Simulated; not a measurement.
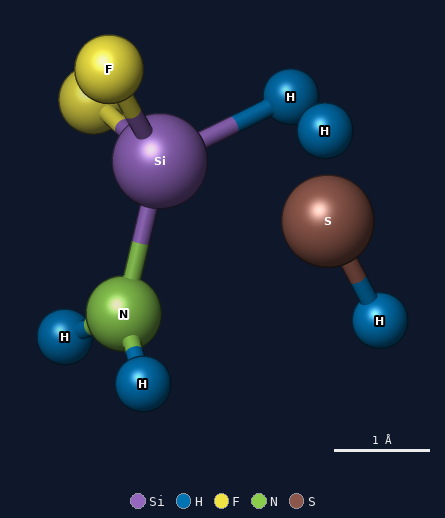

The starting structure (ball-and-stick view, seen at a tilt). Bond lengths as drawn: F–Si 1.57 to 1.60 Å, H–N 0.99 to 1.00 Å, H–S 1.33 Å, H–Si 1.64 Å and N–Si 1.67 Å.

**Molecular dynamics, with input and output: SiNH5SF2 (part 1 of 3)**

The run: molecular dynamics of SiNH5SF2. Method and program: RHF/6-31G*.

It belongs to a series of runs on one base structure; here: dynamics from the highest image of the converged band.

### Input file
```yaml
crystal:
  periodic: [false, false, false]
  atoms:
    - { symbol: Si, position_ang: [-0.288965, -0.10015, -0.037723] }
    - { symbol: H, position_ang: [-0.128964, -0.085518, 1.596819] }
    - { symbol: F, position_ang: [1.290333, -0.338599, -0.061189] }
    - { symbol: F, position_ang: [-0.347934, 1.406315, -0.493357] }
    - { symbol: "N", position_ang: [-0.781136, -1.462807, -0.870197] }
    - { symbol: H, position_ang: [-1.72005, -1.655924, -1.135572] }
    - { symbol: H, position_ang: [-0.097324, -2.054919, -1.293323] }
    - { symbol: S, position_ang: [-2.613841, 0.277736, 0.82634] }
    - { symbol: H, position_ang: [-2.975767, -0.967292, 1.119634] }
    - { symbol: H, position_ang: [-1.032852, 0.084858, 1.567765] }
basis:
  gaussian: { orbitals: "6-31G*" }
hamiltonian:
  xc: hf
md:
  timestep: 0.5
  n_steps: 200
  ensemble: nve
  temperature: 300.0
  initial_velocities: maxwell_boltzmann
  seed: 6542
```

Launched with:
```bash
dft run input.yaml --threads 1 --pin off --max-ram 2048MiB --backend cpu --events-out ev --progress --plain --runs-dir out
```

### What the program printed
```
Engine: dft, aarch64-unknown-linux-gnu
Functional definition: HF
  exchange = exact_x
  correlation = 0
951 factors; integrals over basis functions are off by at most 6.4e-4 eV
mean field evaluation 1: about -25648.5358 eV, gradient 4.3e1 eV
mean field evaluation 2: about -25648.6261 eV, gradient 4.3e1 eV
mean field evaluation 4: about -25652.3771 eV, gradient 2.8e0 eV
mean field evaluation 8: about -25652.4074 eV, gradient 2.1e-1 eV
mean field -25652.40760882 eV, -942.7085917977 hartree, gradient 2.5e-5 eV, S^2 0.000000; 0 other end points of the search recorded, 0 dependent functions left out
the calculation of the forces begins
reference -25652.40760882 eV, -942.7085917977 hartree; 30, 30 occupied and 63, 63 virtual orbitals, 951 factors
md step     0: t =     0.00 fs  T =   300.0 K  F+E_penalty+E_count = -25652.40760882 eV  E_kin = 0.310224 eV  conserved = -25652.09738482 eV  (35 SCF iters)
these checks for a lower state are left out or cut short: starts, cluster_reference, orbital_swaps, neighbouring_geometries, increment
951 factors; integrals over basis functions are off by at most 6.4e-4 eV
mean field evaluation 16: about -25652.4016 eV, gradient 3.4e-4 eV
mean field -25652.40162342 eV, -942.7083718383 hartree, gradient 1.5e-5 eV, S^2 0.000000; 0 other end points of the search recorded, 0 dependent functions left out
the calculation of the forces begins
reference -25652.40162342 eV, -942.7083718383 hartree; 30, 30 occupied and 63, 63 virtual orbitals, 951 factors
md step     1: t =     0.50 fs  T =   294.4 K  F+E_penalty+E_count = -25652.40162342 eV  E_kin = 0.304402 eV  conserved = -25652.09722153 eV  (35 SCF iters)
[... from here on the SCF iterations and repeated set-up lines of each step are left out, up to the last step ...]
md step     2: t =     1.00 fs  T =   279.9 K  F+E_penalty+E_count = -25652.38630516 eV  E_kin = 0.289470 eV  conserved = -25652.09683557 eV  (34 SCF iters)
md step     3: t =     1.50 fs  T =   262.3 K  F+E_penalty+E_count = -25652.36761027 eV  E_kin = 0.271207 eV  conserved = -25652.09640321 eV  (28 SCF iters)
md step     4: t =     2.00 fs  T =   247.7 K  F+E_penalty+E_count = -25652.35224826 eV  E_kin = 0.256144 eV  conserved = -25652.09610424 eV  (27 SCF iters)
md step     5: t =     2.50 fs  T =   240.6 K  F+E_penalty+E_count = -25652.34488547 eV  E_kin = 0.248847 eV  conserved = -25652.09603859 eV  (27 SCF iters)
md step     6: t =     3.00 fs  T =   242.2 K  F+E_penalty+E_count = -25652.34658707 eV  E_kin = 0.250405 eV  conserved = -25652.09618190 eV  (34 SCF iters)
md step     7: t =     3.50 fs  T =   250.3 K  F+E_penalty+E_count = -25652.35518399 eV  E_kin = 0.258781 eV  conserved = -25652.09640274 eV  (34 SCF iters)
md step     8: t =     4.00 fs  T =   261.9 K  F+E_penalty+E_count = -25652.36731429 eV  E_kin = 0.270791 eV  conserved = -25652.09652330 eV  (34 SCF iters)
md step     9: t =     4.50 fs  T =   275.4 K  F+E_penalty+E_count = -25652.38120754 eV  E_kin = 0.284818 eV  conserved = -25652.09638920 eV  (33 SCF iters)
md step    10: t =     5.00 fs  T =   293.2 K  F+E_penalty+E_count = -25652.39909913 eV  E_kin = 0.303167 eV  conserved = -25652.09593219 eV  (33 SCF iters)
md step    11: t =     5.50 fs  T =   322.1 K  F+E_penalty+E_count = -25652.42826547 eV  E_kin = 0.333043 eV  conserved = -25652.09522206 eV  (34 SCF iters)
md step    12: t =     6.00 fs  T =   372.7 K  F+E_penalty+E_count = -25652.47992937 eV  E_kin = 0.385452 eV  conserved = -25652.09447777 eV  (33 SCF iters)
md step    13: t =     6.50 fs  T =   456.4 K  F+E_penalty+E_count = -25652.56596208 eV  E_kin = 0.471946 eV  conserved = -25652.09401578 eV  (33 SCF iters)
md step    14: t =     7.00 fs  T =   580.3 K  F+E_penalty+E_count = -25652.69427125 eV  E_kin = 0.600104 eV  conserved = -25652.09416721 eV  (33 SCF iters)
md step    15: t =     7.50 fs  T =   743.5 K  F+E_penalty+E_count = -25652.86411658 eV  E_kin = 0.768865 eV  conserved = -25652.09525204 eV  (33 SCF iters)
md step    16: t =     8.00 fs  T =   932.5 K  F+E_penalty+E_count = -25653.06181027 eV  E_kin = 0.964246 eV  conserved = -25652.09756472 eV  (32 SCF iters)
md step    17: t =     8.50 fs  T =  1117.9 K  F+E_penalty+E_count = -25653.25715162 eV  E_kin = 1.156006 eV  conserved = -25652.10114553 eV  (32 SCF iters)
md step    18: t =     9.00 fs  T =  1256.0 K  F+E_penalty+E_count = -25653.40400255 eV  E_kin = 1.298816 eV  conserved = -25652.10518661 eV  (33 SCF iters)
md step    19: t =     9.50 fs  T =  1301.6 K  F+E_penalty+E_count = -25653.45340650 eV  E_kin = 1.345978 eV  conserved = -25652.10742861 eV  (32 SCF iters)
md step    20: t =    10.00 fs  T =  1239.6 K  F+E_penalty+E_count = -25653.38666880 eV  E_kin = 1.281836 eV  conserved = -25652.10483278 eV  (32 SCF iters)
md step    21: t =    10.50 fs  T =  1120.4 K  F+E_penalty+E_count = -25653.25570042 eV  E_kin = 1.158624 eV  conserved = -25652.09707646 eV  (35 SCF iters)
md step    22: t =    11.00 fs  T =  1054.2 K  F+E_penalty+E_count = -25653.18035877 eV  E_kin = 1.090178 eV  conserved = -25652.09018030 eV  (32 SCF iters)
md step    23: t =    11.50 fs  T =  1131.0 K  F+E_penalty+E_count = -25653.26098043 eV  E_kin = 1.169500 eV  conserved = -25652.09148078 eV  (31 SCF iters)
md step    24: t =    12.00 fs  T =  1335.6 K  F+E_penalty+E_count = -25653.48041731 eV  E_kin = 1.381079 eV  conserved = -25652.09933828 eV  (33 SCF iters)
md step    25: t =    12.50 fs  T =  1566.6 K  F+E_penalty+E_count = -25653.72575274 eV  E_kin = 1.619969 eV  conserved = -25652.10578408 eV  (32 SCF iters)
md step    26: t =    13.00 fs  T =  1730.6 K  F+E_penalty+E_count = -25653.89655265 eV  E_kin = 1.789530 eV  conserved = -25652.10702279 eV  (32 SCF iters)
md step    27: t =    13.50 fs  T =  1797.5 K  F+E_penalty+E_count = -25653.96356143 eV  E_kin = 1.858755 eV  conserved = -25652.10480648 eV  (32 SCF iters)
md step    28: t =    14.00 fs  T =  1787.2 K  F+E_penalty+E_count = -25653.95006994 eV  E_kin = 1.848135 eV  conserved = -25652.10193454 eV  (33 SCF iters)
md step    29: t =    14.50 fs  T =  1734.0 K  F+E_penalty+E_count = -25653.89295514 eV  E_kin = 1.793106 eV  conserved = -25652.09984929 eV  (33 SCF iters)
md step    30: t =    15.00 fs  T =  1664.7 K  F+E_penalty+E_count = -25653.82018952 eV  E_kin = 1.721436 eV  conserved = -25652.09875358 eV  (33 SCF iters)
md step    31: t =    15.50 fs  T =  1593.7 K  F+E_penalty+E_count = -25653.74630387 eV  E_kin = 1.647992 eV  conserved = -25652.09831201 eV  (34 SCF iters)
md step    32: t =    16.00 fs  T =  1526.5 K  F+E_penalty+E_count = -25653.67657142 eV  E_kin = 1.578473 eV  conserved = -25652.09809874 eV  (34 SCF iters)
md step    33: t =    16.50 fs  T =  1465.4 K  F+E_penalty+E_count = -25653.61312417 eV  E_kin = 1.515328 eV  conserved = -25652.09779640 eV  (34 SCF iters)
md step    34: t =    17.00 fs  T =  1414.3 K  F+E_penalty+E_count = -25653.55972752 eV  E_kin = 1.462463 eV  conserved = -25652.09726435 eV  (34 SCF iters)
md step    35: t =    17.50 fs  T =  1380.4 K  F+E_penalty+E_count = -25653.52394886 eV  E_kin = 1.427413 eV  conserved = -25652.09653608 eV  (34 SCF iters)
md step    36: t =    18.00 fs  T =  1374.0 K  F+E_penalty+E_count = -25653.51663111 eV  E_kin = 1.420857 eV  conserved = -25652.09577383 eV  (35 SCF iters)
md step    37: t =    18.50 fs  T =  1406.2 K  F+E_penalty+E_count = -25653.54932764 eV  E_kin = 1.454125 eV  conserved = -25652.09520294 eV  (35 SCF iters)
md step    38: t =    19.00 fs  T =  1485.1 K  F+E_penalty+E_count = -25653.63074954 eV  E_kin = 1.535684 eV  conserved = -25652.09506514 eV  (34 SCF iters)
md step    39: t =    19.50 fs  T =  1612.8 K  F+E_penalty+E_count = -25653.76320900 eV  E_kin = 1.667730 eV  conserved = -25652.09547935 eV  (34 SCF iters)
md step    40: t =    20.00 fs  T =  1782.9 K  F+E_penalty+E_count = -25653.94024696 eV  E_kin = 1.843689 eV  conserved = -25652.09655758 eV  (35 SCF iters)
md step    41: t =    20.50 fs  T =  1979.5 K  F+E_penalty+E_count = -25654.14526828 eV  E_kin = 2.046928 eV  conserved = -25652.09833993 eV  (34 SCF iters)
md step    42: t =    21.00 fs  T =  2176.3 K  F+E_penalty+E_count = -25654.35130618 eV  E_kin = 2.250514 eV  conserved = -25652.10079237 eV  (35 SCF iters)
md step    43: t =    21.50 fs  T =  2338.9 K  F+E_penalty+E_count = -25654.52220715 eV  E_kin = 2.418591 eV  conserved = -25652.10361659 eV  (33 SCF iters)
md step    44: t =    22.00 fs  T =  2429.2 K  F+E_penalty+E_count = -25654.61792289 eV  E_kin = 2.511981 eV  conserved = -25652.10594170 eV  (33 SCF iters)
md step    45: t =    22.50 fs  T =  2420.2 K  F+E_penalty+E_count = -25654.60861895 eV  E_kin = 2.502629 eV  conserved = -25652.10599012 eV  (33 SCF iters)
md step    46: t =    23.00 fs  T =  2318.9 K  F+E_penalty+E_count = -25654.49996718 eV  E_kin = 2.397937 eV  conserved = -25652.10202999 eV  (32 SCF iters)
md step    47: t =    23.50 fs  T =  2185.0 K  F+E_penalty+E_count = -25654.35462499 eV  E_kin = 2.259481 eV  conserved = -25652.09514396 eV  (32 SCF iters)
md step    48: t =    24.00 fs  T =  2109.7 K  F+E_penalty+E_count = -25654.27237402 eV  E_kin = 2.181598 eV  conserved = -25652.09077607 eV  (33 SCF iters)
md step    49: t =    24.50 fs  T =  2147.7 K  F+E_penalty+E_count = -25654.31438889 eV  E_kin = 2.220884 eV  conserved = -25652.09350453 eV  (32 SCF iters)
md step    50: t =    25.00 fs  T =  2265.6 K  F+E_penalty+E_count = -25654.44337642 eV  E_kin = 2.342827 eV  conserved = -25652.10054967 eV  (33 SCF iters)
md step    51: t =    25.50 fs  T =  2374.0 K  F+E_penalty+E_count = -25654.56040136 eV  E_kin = 2.454942 eV  conserved = -25652.10545981 eV  (32 SCF iters)
md step    52: t =    26.00 fs  T =  2404.8 K  F+E_penalty+E_count = -25654.59237918 eV  E_kin = 2.486804 eV  conserved = -25652.10557534 eV  (32 SCF iters)
md step    53: t =    26.50 fs  T =  2349.9 K  F+E_penalty+E_count = -25654.53261727 eV  E_kin = 2.430000 eV  conserved = -25652.10261723 eV  (33 SCF iters)
md step    54: t =    27.00 fs  T =  2244.2 K  F+E_penalty+E_count = -25654.42004612 eV  E_kin = 2.320710 eV  conserved = -25652.09933619 eV  (33 SCF iters)
md step    55: t =    27.50 fs  T =  2130.5 K  F+E_penalty+E_count = -25654.30044772 eV  E_kin = 2.203078 eV  conserved = -25652.09736929 eV  (33 SCF iters)
md step    56: t =    28.00 fs  T =  2035.4 K  F+E_penalty+E_count = -25654.20170935 eV  E_kin = 2.104780 eV  conserved = -25652.09692899 eV  (33 SCF iters)
md step    57: t =    28.50 fs  T =  1965.2 K  F+E_penalty+E_count = -25654.12956668 eV  E_kin = 2.032199 eV  conserved = -25652.09736755 eV  (34 SCF iters)
md step    58: t =    29.00 fs  T =  1913.4 K  F+E_penalty+E_count = -25654.07648149 eV  E_kin = 1.978593 eV  conserved = -25652.09788870 eV  (34 SCF iters)
md step    59: t =    29.50 fs  T =  1871.6 K  F+E_penalty+E_count = -25654.03336908 eV  E_kin = 1.935379 eV  conserved = -25652.09799044 eV  (34 SCF iters)
md step    60: t =    30.00 fs  T =  1837.2 K  F+E_penalty+E_count = -25653.99738923 eV  E_kin = 1.899835 eV  conserved = -25652.09755397 eV  (34 SCF iters)
md step    61: t =    30.50 fs  T =  1815.4 K  F+E_penalty+E_count = -25653.97405878 eV  E_kin = 1.877320 eV  conserved = -25652.09673891 eV  (34 SCF iters)
md step    62: t =    31.00 fs  T =  1817.2 K  F+E_penalty+E_count = -25653.97495804 eV  E_kin = 1.879103 eV  conserved = -25652.09585516 eV  (34 SCF iters)
md step    63: t =    31.50 fs  T =  1854.5 K  F+E_penalty+E_count = -25654.01298942 eV  E_kin = 1.917744 eV  conserved = -25652.09524502 eV  (35 SCF iters)
md step    64: t =    32.00 fs  T =  1935.9 K  F+E_penalty+E_count = -25654.09708610 eV  E_kin = 2.001914 eV  conserved = -25652.09517169 eV  (36 SCF iters)
md step    65: t =    32.50 fs  T =  2062.1 K  F+E_penalty+E_count = -25654.22814026 eV  E_kin = 2.132389 eV  conserved = -25652.09575086 eV  (34 SCF iters)
md step    66: t =    33.00 fs  T =  2224.4 K  F+E_penalty+E_count = -25654.39721518 eV  E_kin = 2.300236 eV  conserved = -25652.09697883 eV  (34 SCF iters)
md step    67: t =    33.50 fs  T =  2404.9 K  F+E_penalty+E_count = -25654.58569044 eV  E_kin = 2.486868 eV  conserved = -25652.09882205 eV  (33 SCF iters)
md step    68: t =    34.00 fs  T =  2577.1 K  F+E_penalty+E_count = -25654.76615679 eV  E_kin = 2.664941 eV  conserved = -25652.10121563 eV  (32 SCF iters)
md step    69: t =    34.50 fs  T =  2708.0 K  F+E_penalty+E_count = -25654.90414667 eV  E_kin = 2.800308 eV  conserved = -25652.10383873 eV  (32 SCF iters)
md step    70: t =    35.00 fs  T =  2764.1 K  F+E_penalty+E_count = -25654.96397994 eV  E_kin = 2.858305 eV  conserved = -25652.10567501 eV  (33 SCF iters)
md step    71: t =    35.50 fs  T =  2726.7 K  F+E_penalty+E_count = -25654.92448364 eV  E_kin = 2.819621 eV  conserved = -25652.10486245 eV  (32 SCF iters)
md step    72: t =    36.00 fs  T =  2615.8 K  F+E_penalty+E_count = -25654.80497318 eV  E_kin = 2.704956 eV  conserved = -25652.10001747 eV  (32 SCF iters)
md step    73: t =    36.50 fs  T =  2502.3 K  F+E_penalty+E_count = -25654.68084911 eV  E_kin = 2.587582 eV  conserved = -25652.09326680 eV  (32 SCF iters)
md step    74: t =    37.00 fs  T =  2474.4 K  F+E_penalty+E_count = -25654.64929485 eV  E_kin = 2.558698 eV  conserved = -25652.09059669 eV  (32 SCF iters)
md step    75: t =    37.50 fs  T =  2564.6 K  F+E_penalty+E_count = -25654.74723206 eV  E_kin = 2.652027 eV  conserved = -25652.09520504 eV  (32 SCF iters)
md step    76: t =    38.00 fs  T =  2714.6 K  F+E_penalty+E_count = -25654.90981671 eV  E_kin = 2.807091 eV  conserved = -25652.10272576 eV  (33 SCF iters)
md step    77: t =    38.50 fs  T =  2825.3 K  F+E_penalty+E_count = -25655.02860609 eV  E_kin = 2.921592 eV  conserved = -25652.10701410 eV  (32 SCF iters)
md step    78: t =    39.00 fs  T =  2833.9 K  F+E_penalty+E_count = -25655.03686994 eV  E_kin = 2.930431 eV  conserved = -25652.10643851 eV  (32 SCF iters)
md step    79: t =    39.50 fs  T =  2740.6 K  F+E_penalty+E_count = -25654.93701648 eV  E_kin = 2.833987 eV  conserved = -25652.10302974 eV  (32 SCF iters)
md step    80: t =    40.00 fs  T =  2587.3 K  F+E_penalty+E_count = -25654.77485235 eV  E_kin = 2.675515 eV  conserved = -25652.09933773 eV  (33 SCF iters)
md step    81: t =    40.50 fs  T =  2423.3 K  F+E_penalty+E_count = -25654.60283860 eV  E_kin = 2.505938 eV  conserved = -25652.09690100 eV  (33 SCF iters)
md step    82: t =    41.00 fs  T =  2282.6 K  F+E_penalty+E_count = -25654.45645529 eV  E_kin = 2.360390 eV  conserved = -25652.09606520 eV  (33 SCF iters)
md step    83: t =    41.50 fs  T =  2177.4 K  F+E_penalty+E_count = -25654.34799234 eV  E_kin = 2.251653 eV  conserved = -25652.09633984 eV  (34 SCF iters)
md step    84: t =    42.00 fs  T =  2104.4 K  F+E_penalty+E_count = -25654.27306798 eV  E_kin = 2.176122 eV  conserved = -25652.09694609 eV  (34 SCF iters)
md step    85: t =    42.50 fs  T =  2054.6 K  F+E_penalty+E_count = -25654.22193240 eV  E_kin = 2.124647 eV  conserved = -25652.09728528 eV  (34 SCF iters)
md step    86: t =    43.00 fs  T =  2022.5 K  F+E_penalty+E_count = -25654.18851795 eV  E_kin = 2.091375 eV  conserved = -25652.09714274 eV  (36 SCF iters)
md step    87: t =    43.50 fs  T =  2008.8 K  F+E_penalty+E_count = -25654.17394719 eV  E_kin = 2.077310 eV  conserved = -25652.09663735 eV  (34 SCF iters)
md step    88: t =    44.00 fs  T =  2020.0 K  F+E_penalty+E_count = -25654.18494784 eV  E_kin = 2.088882 eV  conserved = -25652.09606577 eV  (34 SCF iters)
md step    89: t =    44.50 fs  T =  2063.4 K  F+E_penalty+E_count = -25654.22945239 eV  E_kin = 2.133715 eV  conserved = -25652.09573771 eV  (34 SCF iters)
md step    90: t =    45.00 fs  T =  2143.0 K  F+E_penalty+E_count = -25654.31187054 eV  E_kin = 2.215999 eV  conserved = -25652.09587151 eV  (34 SCF iters)
md step    91: t =    45.50 fs  T =  2256.3 K  F+E_penalty+E_count = -25654.42972844 eV  E_kin = 2.333159 eV  conserved = -25652.09656939 eV  (34 SCF iters)
md step    92: t =    46.00 fs  T =  2392.7 K  F+E_penalty+E_count = -25654.57213205 eV  E_kin = 2.474266 eV  conserved = -25652.09786572 eV  (34 SCF iters)
md step    93: t =    46.50 fs  T =  2533.4 K  F+E_penalty+E_count = -25654.71946598 eV  E_kin = 2.619705 eV  conserved = -25652.09976086 eV  (33 SCF iters)
md step    94: t =    47.00 fs  T =  2651.5 K  F+E_penalty+E_count = -25654.84393804 eV  E_kin = 2.741819 eV  conserved = -25652.10211893 eV  (32 SCF iters)
md step    95: t =    47.50 fs  T =  2715.6 K  F+E_penalty+E_count = -25654.91252426 eV  E_kin = 2.808173 eV  conserved = -25652.10435084 eV  (32 SCF iters)
md step    96: t =    48.00 fs  T =  2699.7 K  F+E_penalty+E_count = -25654.89673710 eV  E_kin = 2.791695 eV  conserved = -25652.10504223 eV  (33 SCF iters)
md step    97: t =    48.50 fs  T =  2602.5 K  F+E_penalty+E_count = -25654.79354401 eV  E_kin = 2.691241 eV  conserved = -25652.10230321 eV  (32 SCF iters)
md step    98: t =    49.00 fs  T =  2470.1 K  F+E_penalty+E_count = -25654.65024334 eV  E_kin = 2.554273 eV  conserved = -25652.09596989 eV  (33 SCF iters)
md step    99: t =    49.50 fs  T =  2390.0 K  F+E_penalty+E_count = -25654.56172589 eV  E_kin = 2.471497 eV  conserved = -25652.09022880 eV  (32 SCF iters)
md step   100: t =    50.00 fs  T =  2435.3 K  F+E_penalty+E_count = -25654.60922447 eV  E_kin = 2.518325 eV  conserved = -25652.09089975 eV  (33 SCF iters)
md step   101: t =    50.50 fs  T =  2596.0 K  F+E_penalty+E_count = -25654.78239042 eV  E_kin = 2.684493 eV  conserved = -25652.09789776 eV  (33 SCF iters)
md step   102: t =    51.00 fs  T =  2781.3 K  F+E_penalty+E_count = -25654.98110980 eV  E_kin = 2.876041 eV  conserved = -25652.10506852 eV  (33 SCF iters)
md step   103: t =    51.50 fs  T =  2892.3 K  F+E_penalty+E_count = -25655.09874758 eV  E_kin = 2.990914 eV  conserved = -25652.10783386 eV  (33 SCF iters)
md step   104: t =    52.00 fs  T =  2884.3 K  F+E_penalty+E_count = -25655.08888349 eV  E_kin = 2.982581 eV  conserved = -25652.10630259 eV  (33 SCF iters)
md step   105: t =    52.50 fs  T =  2771.4 K  F+E_penalty+E_count = -25654.96859812 eV  E_kin = 2.865889 eV  conserved = -25652.10270898 eV  (33 SCF iters)
md step   106: t =    53.00 fs  T =  2600.5 K  F+E_penalty+E_count = -25654.78816149 eV  E_kin = 2.689130 eV  conserved = -25652.09903155 eV  (33 SCF iters)
```

Run time: the run behind this (10 atoms in its input) took 6.9 min on one thread of Arm Neoverse V1, with a peak memory of 0.18 GiB. The host was shared, so the time is rough. The program was a development build.
